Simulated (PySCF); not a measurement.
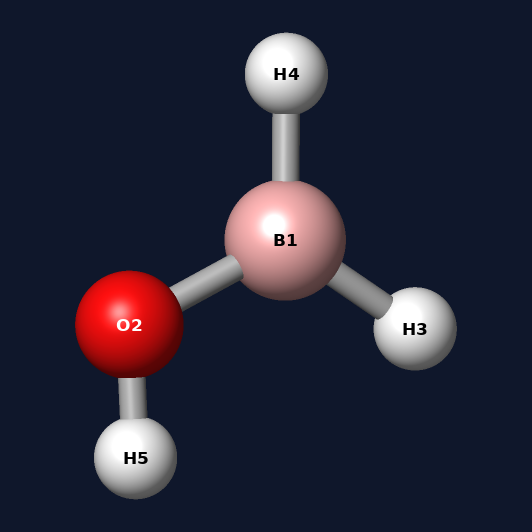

Numbered structure. The geometry was computed by an optimisation with PBE0-D4/def2-TZVP. No frequency run is at hand to confirm it as a minimum.

List the bonds and their lengths.

```
 bond  length (Å)
B1–O2       1.348
B1–H3       1.202
B1–H4       1.196
O2–H5       0.961
```

Time and hardware: the PBE0-D4/def2-TZVP relaxation behind this (5 atoms in its input) took 13 s of wall time on 4 threads of Intel Xeon at 2.5 GHz. The host was shared with other jobs.
